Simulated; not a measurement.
## What other settings do to the phonons of LaBi (model cell, started as wurtzite)

Wanted: the effect of changed and faulty phonon settings on LaBi (model cell, started as wurtzite).

Main program and level: unnamed code; DFT r2SCAN, scalar-relativistic, plane waves, PAW.

The structure was built from a prototype and need not be the compound's stable phase.

## 1. The starting structure

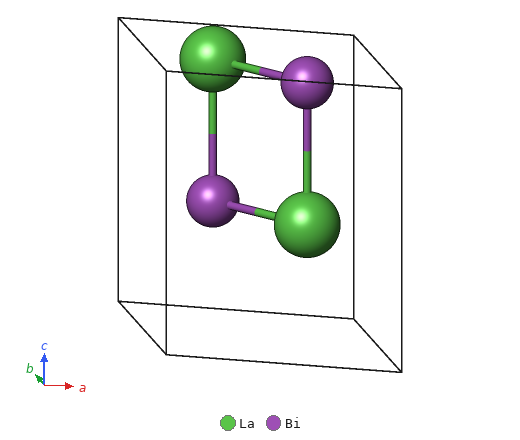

The starting structure, seen slightly off an axis (lanthanum green, bismuth purple).

## 2. Modes at Γ

The cell comes from relaxations at this level that are not shown. The zone centre comes first: it holds the modes that light can see, as far as symmetry allows. No field response is asked.

Input file input.yaml:

```yaml
crystal:
  lattice:
    - [5.6390933667, 0.0, 0.0]
    - [-2.8195466834, 4.8835981099, 0.0]
    - [0.0, 0.0, 6.5936939035]
  atoms:
    - { symbol: La, position: [0.3333333333, 0.6666666667, -0.0624978928] }
    - { symbol: La, position: [0.6666666667, 0.3333333333, 0.4375021072] }
    - { symbol: Bi, position: [0.3333333333, 0.6666666667, 0.4374978928] }
    - { symbol: Bi, position: [0.6666666667, 0.3333333333, 0.9374978928] }
kpoints:
  mp_grid: { grid: [6, 6, 6] }
hamiltonian:
  xc: r2scan
scf:
  occupations: { method: gaussian, width: 0.01 }
output:
  eigenvalues: true
phonons:
  method: dfpt
```

Command:

```
$ dft run input.yaml --threads 4 --pin off --max-ram 7168MiB --backend cpu --events-out ev --progress --plain --runs-dir out
```

Numbers of over 12 decimals in the logs are rounded to 6 here.

What it wrote:

```text
Warning: the atoms were moved onto the symmetric positions of the space group found under crystal.symmetry.tolerance 1.0e-5 (fractional; no operation is sought that the atoms, as they stand in a round, miss by more than twice it, and no atom is moved by as much as it), and the run uses the moved positions. Before a round's move an operation carried an atom to 2.78e-5 Å from where it should land, the largest such dist [...]
Engine: dft, aarch64-unknown-linux-gnu
Pseudopotentials: kind: paw
Pseudopotential: La, paw, valence charge 11, recommended cutoff 500 eV (meta_gga), La.paw
Pseudopotential: Bi, paw, valence charge 15, recommended cutoff 500 eV (meta_gga), Bi.paw
Functional definition: r2SCAN
  parameter k0 = 0.174
  parameter k1 = 0.065
  parameter a1 = 4.9479
  exchange = r2scan_x(k0 = k0, k1 = k1, a1 = a1)
  correlation = r2scan_c
Crystal: 4 atoms, lattice volume = 181.584 Å³
Basis set: ecut = 500 eV, 4591 PW (Γ), exchange–correlation on 225×225×320 points (125 copies of the dense FFT grid, shifted against one another)
Bands: 32, of which v1, the nominal top of the filled ones, is band 26 counted from 1 (25 counted from 0)
Symmetry: 24 space group operations
k-points: 68 of 216 (irreducible under 2 space group operations, time reversal used)
Non-local potential: La, projectors of the file, l = 0: 3, l = 1: 2, l = 2: 2, l = 3: 3
Non-local potential: Bi, projectors of the file, l = 0: 2, l = 1: 2, l = 2: 2, l = 3: 2
PAW form: soft (Blöchl's): semilocal exchange-correlation on the pseudo side does not see the compensation charge
PAW frozen core: La, regenerated for the run's functional (the file was generated under x = pbe(κ = 0.804, μ = 0.219515), c = pbe(β = 0.066725))
PAW frozen core: Bi, regenerated for the run's functional (the file was generated under x = pbe(κ = 0.804, μ = 0.219515), c = pbe(β = 0.066725))
PAW one-centre angular grid: La, 974 points (default); XC on 160 Gauss nodes
PAW one-centre angular grid: Bi, 590 points (default); XC on 160 Gauss nodes
Initial density: superposition of atomic densities (neutral atoms: chi_scale 0, normalization atom), corrected by the library's trained network
Initial wavefunctions: pseudopotential atomic-orbital guess
Functional: x = r2scan, c = r2scan; τ floored in thin density (d = 2e-4 eV/Å³)
SCF iter   1: F=—  HF=-37355.659182 eV  |F-HF|=—  |Δ(HF+E_count)|=         —  Δρ=7.23e-3  dr2=1.81e-1  dr2_τ=1.14e-2  ethr=1.77e-3  ⟨swp⟩=8.9  Hψ=11779  notcnv=0  defer=1
preconditioner: auto → Resta (q_TF=auto, 2.215 Å⁻¹)  ε∞=4.7  [insulator: Δε(μ)=0.077 eV  Ē_g=5.745 eV  σ=0.010 eV  W_gap=1.00  n_scr=22 (ndim 8)  ℏωp=11.0 eV  f_vac=0.114  D(μ)=0.00/eV (n_scr^D=0)  ε∞_Penn≈4.7]
SCF iter   2: F=—  HF=-37355.690457 eV  |F-HF|=—  |Δ(HF+E_count)|=   3.13e-2  Δρ=2.90e-3  dr2=3.10e-2  dr2_τ=1.53e-3  ethr=3.48e-4  ⟨swp⟩=6.5  Hψ=5767  notcnv=0  defer=116
SCF iter   3: F=—  HF=-37355.685880 eV  |F-HF|=—  |Δ(HF+E_count)|=   4.58e-3  Δρ=7.10e-4  dr2=1.22e-3  dr2_τ=6.58e-5  ethr=5.97e-5  ⟨swp⟩=7.2  Hψ=4815  notcnv=0  defer=117
SCF iter   4: F=—  HF=-37355.686373 eV  |F-HF|=—  |Δ(HF+E_count)|=   4.93e-4  Δρ=2.33e-4  dr2=2.59e-4  dr2_τ=3.01e-6  ethr=2.34e-6  ⟨swp⟩=4.5  Hψ=4990  notcnv=0  defer=115
SCF iter   5: F=—  HF=-37355.686431 eV  |F-HF|=—  |Δ(HF+E_count)|=   5.81e-5  Δρ=5.59e-5  dr2=1.32e-5  dr2_τ=1.48e-7  ethr=4.98e-7  ⟨swp⟩=3.5  Hψ=3605  notcnv=0  defer=115
SCF iter   6: F=—  HF=-37355.686439 eV  |F-HF|=—  |Δ(HF+E_count)|=   8.28e-6  Δρ=2.00e-5  dr2=1.40e-6  dr2_τ=1.69e-8  ethr=2.54e-8  ⟨swp⟩=2.0  Hψ=3885  notcnv=0  defer=115
SCF iter   7: F=—  HF=-37355.686401 eV  |F-HF|=—  |Δ(HF+E_count)|=   3.82e-5  Δρ=7.15e-6  dr2=1.42e-7  dr2_τ=2.79e-9  ethr=2.69e-9  ⟨swp⟩=2.0  Hψ=3718  notcnv=0  defer=115
SCF iter   8: F=—  HF=-37355.686401 eV  |F-HF|=—  |Δ(HF+E_count)|=   5.88e-8  Δρ=2.98e-6  dr2=2.96e-8  dr2_τ=2.42e-10  ethr=2.72e-10  ⟨swp⟩=2.1  Hψ=3680  notcnv=0  defer=115
SCF iter   9: F=—  HF=-37355.686401 eV  |F-HF|=—  |Δ(HF+E_count)|=   4.59e-9  Δρ=4.14e-7  dr2=5.84e-10  dr2_τ=9.78e-12  ethr=5.69e-11  ⟨swp⟩=2.2  Hψ=3845  notcnv=0  defer=115
SCF iter  10: F=—  HF=-37355.686401 eV  |F-HF|=—  |Δ(HF+E_count)|=  2.98e-10  Δρ=1.02e-7  dr2=3.58e-11  dr2_τ=3.39e-13  ethr=1.12e-12  ⟨swp⟩=2.1  Hψ=3712  notcnv=0  defer=115
SCF iter  11: F=-37355.686401 eV  HF=-37355.686401 eV  |F-HF|=1.46e-11  |Δ(HF+E_count)|=  2.91e-11  Δρ=2.16e-8  dr2=9.07e-13  dr2_τ=6.28e-14  ethr=1.00e-12  ⟨swp⟩=20.9  Hψ=16793  notcnv=0
SCF 1 converged in 11 iterations: F = -37355.686401 eV  dr2 = 9.07e-13
  greatest PAW one-centre occupation: 0.984 electrons in one spin orbital (limit 2), on the Bi atom at site 3 (counted from 0), in its partial waves of l = 2
DFPT response loops at Γ: preconditioner auto → Resta (q_TF=auto, 2.215 Å⁻¹)  ε∞=20.5 (no band partly filled); β = 1.00, the filter's whole step (`scf.mixing.beta` (0.50) is not read by the response loops at its default; to damp them type it under 1.00, their step now; it binds the ground state too); Broyden in place of MSR1
SCF converged after 11 iterations
Free energy (F): -37355.686401 eV
Harris-Foulkes:  -37355.686401 eV  (|F-HF|=1.46e-11)
Internal energy: -37355.686401 eV  (E = F + TS)
E sigma→0 (E₀):  -37355.686401 eV
Fermi energy:    7.542517 eV
--- Per-component energies (eV) ---
  E_band       = -471.699904
  E_kinetic    = 986.518645
  E_local      = -4804.192465  (includes V_loc(G=0)·N_el)
  E_nonlocal   = 1304.998904
  E_hartree    = 1676.172318
  E_xc         = -542.788341
  E_vxc        = -629.285381  (∫ρ·V_xc dr)
  E_paw        = -32255.012736  (= ΣΔE_a)
  E_vpaw       = -719.964254  (= ΣTr[D̂ρ^β])
  E_aug_tail   = -0.000530  (compensation charges beyond the density's cutoff)
  E_vtau       = 37.880548  (kinetic-family band-sum trace: ∫τ·v_τ [+ j·A + Jᵃ·Aᵃ] dr)
  E_ewald      = -3723.270315
  E_core_change = 1.888119  (= ΣΔE_core)
  E_smearing   = -0.000000  (= −TS)
  E_closure    = -0.000000  (closes the sum)
  Σ components = -37355.686401   (vs F -37355.686401, Δ=0.00e0)
--- Band table (eV; the first three rows and the last of 68) ---
  k-point 0: bands = [... 22 lower, 5.7496, 5.7496, 5.8916, 7.4716, 8.3697, 8.3697, 8.6031, 9.1626, ... 2 higher]
  k-point 1: bands = [... 22 lower, 5.6183, 5.6859, 5.6859, 6.7373, 8.5431, 8.5431, 8.6643, 9.1766, ... 2 higher]
  k-point 2: bands = [... 22 lower, 5.5333, 5.5709, 5.5709, 5.7054, 8.8115, 8.8939, 8.8939, 9.1187, ... 2 higher]
  k-point 67: bands = [... 22 lower, 5.9121, 6.0467, 6.2949, 6.5825, 8.1520, 8.5258, 8.9469, 9.1541, ... 2 higher]
--- Phonons (Γ-DFPT): 4 representative perturbations + reference, on 68 of 216 k-points (Σ response iterations 32) ---
  k mesh reduced under 2 symmetry operations, with k and −k counted as one. Each operation leaves every solved perturbation unchanged. A smaller set is not considered because the functional reads the kinetic-energy density
  ASR residual: 1.919e-4 → 0.000e0 eV/Å²; symmetrization residual: 1.837e-4 eV/Å²
  ASR residual per site (eV/Å²): 1.55e-4 1.55e-4 1.92e-4 1.92e-4
  Γ frequencies (cm⁻¹): 0.00 0.00 0.00 49.16 49.16 61.83 100.55 111.65 111.65 114.09 114.09 119.48
  non-analytic LO–TO correction: not included (Born effective charges unavailable; polar crystals: no LO–TO splitting at Γ)
```

It took 4.3 min on 4 threads of Arm Neoverse V2, shared host; peak memory 5.3 GiB; 17 min of CPU time.

This step gave:

```
gap on the k-mesh                                       : 0.1422 eV
volume per atom                                         : 45.40 Å³
sum-rule residual before enforcement                    : 1.92e-4 eV/Å²
point group                                             : 6/mmm
highest optical mode at the zone centre (no LO-TO term) : 119.5 cm⁻¹
lowest optical zone-centre mode                         : 49.16 cm⁻¹
```

Without the LO-TO term. Patterns of degenerate modes are one choice out of their space. Modes at Γ, with each element's share of the kinetic energy:

```
mode  frequency (cm⁻¹)  symmetry  La %  Bi %
   1               0.0  acoustic    40    60
   2               0.0  acoustic    40    60
   3               0.0  acoustic    40    60
   4              49.2       E2g    29    71
   5              49.2       E2g    29    71
   6              61.8       B1g    25    75
   7             100.5       A2u    60    40
   8             111.7       E1u    60    40
   9             111.7       E1u    60    40
  10             114.1       E2g    71    29
  11             114.1       E2g    71    29
  12             119.5       B1g    75    25
```

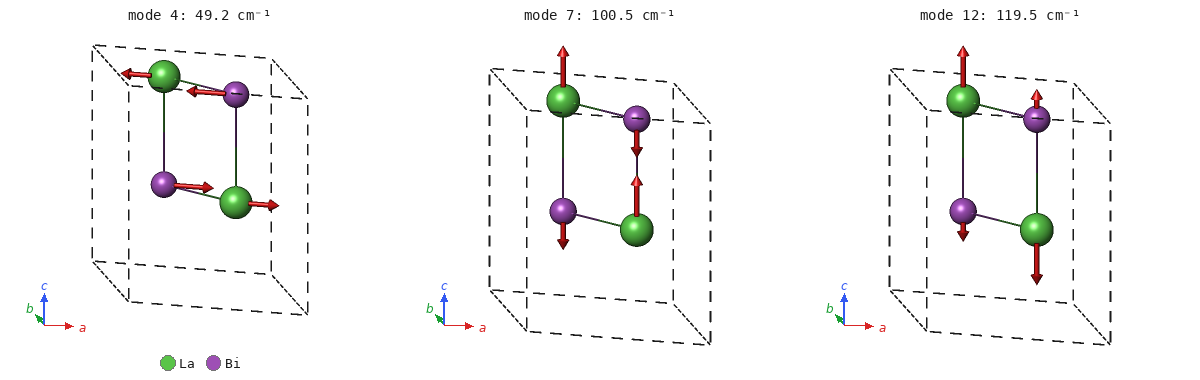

Displacement patterns of modes 4, 7 and 12 at Γ; arrows are exaggerated.

Before it was imposed, the acoustic sum rule was missed by 1.9e-4 eV/Å². Small misses are needed for a sound result but don't prove that mesh and cutoff are converged. The lowest optical mode is real, 49.2 cm⁻¹.

## 3. Phonons on a q mesh

The mesh has a single point along some directions, so zone-edge points there are not solved. Linear response on a 2×2×1 q mesh gives force constants as far as a supercell of that size would.

input.yaml: that of step 2 with these lines changed.

```diff
@@ -20 +20,9 @@
   method: dfpt
+  qmesh: [2, 2, 1]
+  temperatures: { t_max: 1000, t_step: 50 }
+  qpath:
+    path:
+      - [[0.0, 0.0, 0.0], [0.5, 0.0, 0.0], [0.33333333, 0.33333333, 0.0], [0.0, 0.0, 0.0], [0.0, 0.0, 0.5], [0.5, 0.0, 0.5], [0.33333333, 0.33333333, 0.5], [0.0, 0.0, 0.5]]
+      - [[0.5, 0.0, 0.5], [0.5, 0.0, 0.0]]
+      - [[0.33333333, 0.33333333, 0.5], [0.33333333, 0.33333333, 0.0]]
+    npoints: 10
```

What it wrote:

```text
[...]
Crystal: 4 atoms, lattice volume = 181.584 Å³
Basis set: ecut = 500 eV, 4591 PW (Γ), exchange–correlation on 225×225×320 points (125 copies of the dense FFT grid, shifted against one another)
Bands: 32, of which v1, the nominal top of the filled ones, is band 26 counted from 1 (25 counted from 0)
Symmetry: 24 space group operations
k-points: 68 of 216 (irreducible under 2 space group operations, time reversal used)
[...]
SCF iter   1: F=—  HF=-37355.659182 eV  |F-HF|=—  |Δ(HF+E_count)|=         —  Δρ=7.23e-3  dr2=1.81e-1  dr2_τ=1.14e-2  ethr=1.77e-3  ⟨swp⟩=8.9  Hψ=11779  notcnv=0  defer=1
[...]
SCF iter  11: F=-37355.686401 eV  HF=-37355.686401 eV  |F-HF|=1.46e-11  |Δ(HF+E_count)|=  2.91e-11  Δρ=2.16e-8  dr2=9.07e-13  dr2_τ=6.28e-14  ethr=1.00e-12  ⟨swp⟩=20.9  Hψ=16793  notcnv=0
SCF 1 converged in 11 iterations: F = -37355.686401 eV  dr2 = 9.07e-13
[...]
NSCF: frozen V_eff on 28 k-points
WARN: eigensolver did not converge in 5 slots of this pass, the one above among them; of largest residual over every band (k=17): 1 band(s) unlocked (lowest unlocked band 31, counted from 0; max residual 5.76e-3 eV among the unlocked bands, 5.76e-3 eV over every band); of lowest unlocked band (k=4): band 31
[...]
SCF converged after 11 iterations
Free energy (F): -37355.686401 eV
[...]
Internal energy: -37355.686401 eV  (E = F + TS)
E sigma→0 (E₀):  -37355.686401 eV
Fermi energy:    7.542517 eV
[...]
--- Band table (eV; the first three rows and the last of 68) ---
  k-point 0: bands = [... 22 lower, 5.7496, 5.7496, 5.8916, 7.4716, 8.3697, 8.3697, 8.6031, 9.1626, ... 2 higher]
  k-point 1: bands = [... 22 lower, 5.6183, 5.6859, 5.6859, 6.7373, 8.5431, 8.5431, 8.6643, 9.1766, ... 2 higher]
  k-point 2: bands = [... 22 lower, 5.5333, 5.5709, 5.5709, 5.7054, 8.8115, 8.8939, 8.8939, 9.1187, ... 2 higher]
  k-point 67: bands = [... 22 lower, 5.9121, 6.0467, 6.2949, 6.5825, 8.1520, 8.5258, 8.9469, 9.1541, ... 2 higher]
[...]
ASR residual: 1.919e-4 → 0.000e0 eV/Å²; symmetrization residual: 1.837e-4 eV/Å²
  ASR residual per site (eV/Å²): 1.55e-4 1.55e-4 1.92e-4 1.92e-4
[...]
--- Phonons (arbitrary-q DFPT): 2 irreducible q on the 2×2×1 mesh ---
  q = [0.0000, 0.0000, 0.0000] (star 1, of the zone-centre solve; hermiticity 8.10e-5, symmetrization 2.61e-8): -0.00 -0.00 0.00 49.16 49.16 61.83 100.55 111.65 111.65 114.09 114.09 119.48
  q = [0.0000, -0.5000, 0.0000] (star 3, 6 solved perturbations on 52 of 216 k-point pairs; hermiticity 5.56e-5, symmetrization 2.02e-10): 7.08 38.85 51.93 52.25 70.75 82.94 107.99 110.59 114.47 115.80 116.79 120.49
  sum rule: each row above includes the acoustic sum rule's correction from the zone centre's row sums; it moved no ω² by more than (0.55 cm⁻¹)²
  mesh force constants: q→R imaginary residual 1.21e-17; ASR residual 1.919e-4 → 0.000e0 eV/Å²; symmetrization residual 2.665e-15 eV/Å²
  interpolated dispersion: 93 rows × 12 modes
  density of states and harmonic sums: on the 14×14×10 q-mesh, interpolated from the force constants of a 2×2×1 supercell (no non-analytic term)
  largest difference from the sums on the solved wave vectors: F 1.05e-1 eV, S 1.70e-4 and C_V 6.45e-5 eV/K
  zero-point energy: 0.061547 eV/cell   skipped modes (ω ≤ 0): 3   left out of the sums: 1.28e-4 of the cell's modes: C_V's classical limit lies that fraction below 3 k_B per atom; for a crystal, a wire or a layer, F and S can be off by more, and a phonons.interpolated_qmesh denser along its periods is the remedy for the sampling
```

Run time: 9.9 min. Hardware: 4 threads; peak memory 5.6 GiB; 39 min of CPU time.

This step gave:

- lowest mode on the q mesh (acoustic modes at Γ apart): 7.08 cm⁻¹
- highest frequency at a solved wavevector (no LO-TO term at Γ): 120.5 cm⁻¹

Frequencies (cm⁻¹) solved at each irreducible wavevector; negative means imaginary. Frequencies by wavevector, by row:

```
q in reciprocal lattice units  star  mode 1  mode 2  mode 3  mode 4  mode 10  mode 11  mode 12
                        0 0 0     1       0       0       0    49.2    114.1    114.1    119.5
                     0 -0.5 0     3     7.1    38.9    51.9    52.2    115.8    116.8    120.5
```

Symmetry leaves 2 wavevectors to solve. The lowest mode among them, the acoustic zeros apart, lies at q = (0, -0.5, 0) and is real, 7.1 cm⁻¹.

## 4. Test: SCF threshold 1e-05 eV

The change under test: SCF threshold 1e-05 eV. Left out, the threshold of a response run is 1e-10 eV or tighter, since second derivatives need a tighter ground state than energies do; the typed value is looser. Against the base run the input also has a cap on SCF iterations.

input.yaml: that of step 3 with these lines changed.

```diff
@@ -16,2 +16,4 @@
   occupations: { method: gaussian, width: 0.01 }
+  max_iter: 50
+  convergence: { dr2_threshold: 1.0e-05 }
 output:
```

What it wrote:

```text
Warning: the atoms were moved onto the symmetric positions of the space group found under crystal.symmetry.tolerance 1.0e-5 (fractional; no operation is sought that the atoms, as they stand in a round, miss by more than twice it, and no atom is moved by as much as it), and the run uses the moved positions. Before a round's move an operation carried an atom to 2.78e-5 Å from where it should land, the largest such dist [...]
Engine: dft, aarch64-unknown-linux-gnu
Pseudopotentials: kind: paw
Pseudopotential: La, paw, valence charge 11, recommended cutoff 500 eV (meta_gga), La.paw
Pseudopotential: Bi, paw, valence charge 15, recommended cutoff 500 eV (meta_gga), Bi.paw
Functional definition: r2SCAN
  parameter k0 = 0.174
  parameter k1 = 0.065
  parameter a1 = 4.9479
  exchange = r2scan_x(k0 = k0, k1 = k1, a1 = a1)
  correlation = r2scan_c
Crystal: 4 atoms, lattice volume = 181.584 Å³
Basis set: ecut = 500 eV, 4591 PW (Γ), exchange–correlation on 225×225×320 points (125 copies of the dense FFT grid, shifted against one another)
Bands: 32, of which v1, the nominal top of the filled ones, is band 26 counted from 1 (25 counted from 0)
Symmetry: 24 space group operations
k-points: 68 of 216 (irreducible under 2 space group operations, time reversal used)
Non-local potential: La, projectors of the file, l = 0: 3, l = 1: 2, l = 2: 2, l = 3: 3
Non-local potential: Bi, projectors of the file, l = 0: 2, l = 1: 2, l = 2: 2, l = 3: 2
PAW form: soft (Blöchl's): semilocal exchange-correlation on the pseudo side does not see the compensation charge
PAW frozen core: La, regenerated for the run's functional (the file was generated under x = pbe(κ = 0.804, μ = 0.219515), c = pbe(β = 0.066725))
PAW frozen core: Bi, regenerated for the run's functional (the file was generated under x = pbe(κ = 0.804, μ = 0.219515), c = pbe(β = 0.066725))
PAW one-centre angular grid: La, 974 points (default); XC on 160 Gauss nodes
PAW one-centre angular grid: Bi, 590 points (default); XC on 160 Gauss nodes
Initial density: superposition of atomic densities (neutral atoms: chi_scale 0, normalization atom), corrected by the library's trained network
Initial wavefunctions: pseudopotential atomic-orbital guess
Functional: x = r2scan, c = r2scan; τ floored in thin density (d = 2e-4 eV/Å³)
SCF iter   1: F=—  HF=-37355.659182 eV  |F-HF|=—  |Δ(HF+E_count)|=         —  Δρ=7.23e-3  dr2=1.81e-1  dr2_τ=1.14e-2  ethr=1.77e-3  ⟨swp⟩=8.9  Hψ=11779  notcnv=0  defer=1
preconditioner: auto → Resta (q_TF=auto, 2.215 Å⁻¹)  ε∞=4.7  [insulator: Δε(μ)=0.077 eV  Ē_g=5.745 eV  σ=0.010 eV  W_gap=1.00  n_scr=22 (ndim 8)  ℏωp=11.0 eV  f_vac=0.114  D(μ)=0.00/eV (n_scr^D=0)  ε∞_Penn≈4.7]
SCF iter   2: F=—  HF=-37355.690457 eV  |F-HF|=—  |Δ(HF+E_count)|=   3.13e-2  Δρ=2.90e-3  dr2=3.10e-2  dr2_τ=1.53e-3  ethr=3.48e-4  ⟨swp⟩=6.5  Hψ=5767  notcnv=0  defer=116
SCF iter   3: F=—  HF=-37355.685880 eV  |F-HF|=—  |Δ(HF+E_count)|=   4.58e-3  Δρ=7.10e-4  dr2=1.22e-3  dr2_τ=6.58e-5  ethr=5.97e-5  ⟨swp⟩=7.2  Hψ=4815  notcnv=0  defer=117
SCF iter   4: F=—  HF=-37355.686339 eV  |F-HF|=—  |Δ(HF+E_count)|=   4.59e-4  Δρ=2.33e-4  dr2=2.59e-4  dr2_τ=3.02e-6  ethr=2.34e-6  ⟨swp⟩=4.5  Hψ=5045  notcnv=0  defer=115
SCF iter   5: F=—  HF=-37355.686397 eV  |F-HF|=—  |Δ(HF+E_count)|=   5.82e-5  Δρ=5.59e-5  dr2=1.32e-5  dr2_τ=1.48e-7  ethr=4.98e-7  ⟨swp⟩=3.5  Hψ=3604  notcnv=0  defer=115
SCF iter   6: F=-37355.686401 eV  HF=-37355.686401 eV  |F-HF|=1.99e-7  |Δ(HF+E_count)|=   4.12e-6  Δρ=2.00e-5  dr2=1.47e-6  dr2_τ=1.92e-8  ethr=1.92e-8  ⟨swp⟩=26.2  Hψ=28706  notcnv=0
SCF 1 converged in 6 iterations: F = -37355.686401 eV  dr2 = 1.47e-6
[...]
DFPT response loops at Γ: preconditioner auto → Resta (q_TF=auto, 2.215 Å⁻¹)  ε∞=20.6 (no band partly filled); β = 1.00, the filter's whole step (`scf.mixing.beta` (0.50) is not read by the response loops at its default; to damp them type it under 1.00, their step now; it binds the ground state too); Broyden in place of MSR1
```

It took 3.5 min on 4 threads; peak memory 5.3 GiB.

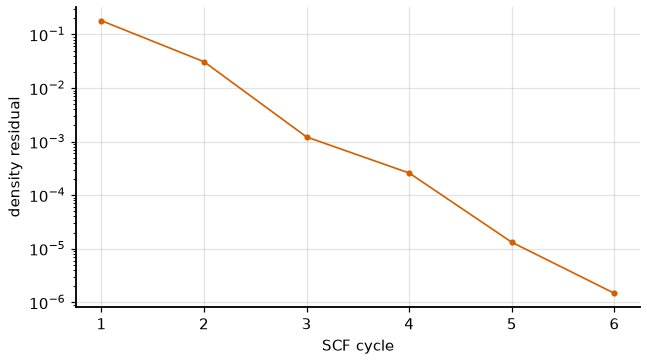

Residual by cycle in this run.

The run was cut off at its time limit.

After 6 cycles the residual stands at 1.5e-6.

The program's message: “Warning: the atoms were moved onto the symmetric positions of the space group found under crystal.symmetry.tolerance 1.0e-5 (fractional; no operation is sought that the atoms, as they stand in a round …”

The fault put into the input: an SCF threshold too loose for phonons.

(Continued in part 2 of 2.)

[Logs are printed without paths, hosts, clocks, repeated set-up lines and the standing remarks that a program may print on its own settings, such as how far it seeks lower states.]

[Hosts, paths, dates, database ids (printed as entryN), source tags and the programs' standing remarks are cut or masked in the printed files.]
